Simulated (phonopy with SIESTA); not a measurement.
# SnSe₂: zone-centre modes as displacements

A single layer of SnSe₂ with a hexagonal cell, 3.3 Å from its lowest to its highest nuclei, a = 3.770 Å in the plane. The arrows show how the atoms move in three of the vibrations at the zone centre; half a period later all arrows turn round. Modes computed with LDA in SIESTA and phonopy by finite displacements in a 1 × 1 × 1 supercell (9 × 9 × 1 k-points for the unit cell).

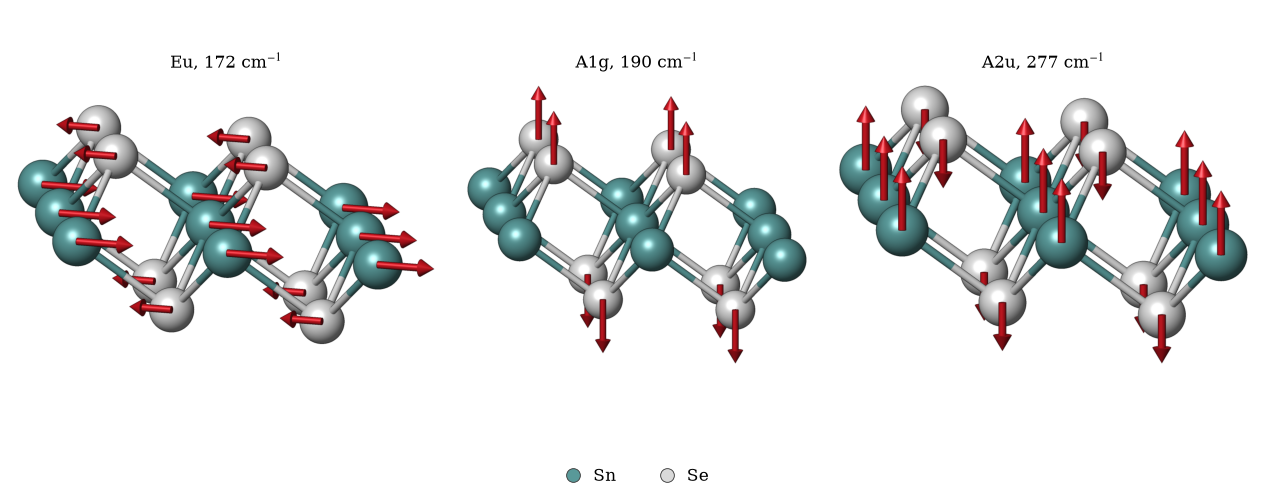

The Eu mode at 172 cm⁻¹ is twofold, so the motion can also point elsewhere; in it Sn has 57 % of the kinetic energy. The A1g mode at 190 cm⁻¹: the Sn atom stays at rest and the Se atoms move. The A2u mode at 277 cm⁻¹: Sn has 57 % of the kinetic energy.

Run time: 24 s on 2 threads of Arm Neoverse V1, shared host (SIESTA, forces on displaced supercells, LDA, SnSe2, 3 atoms, k-mesh 9×9×1, basis DZP, supercell 1×1×1).
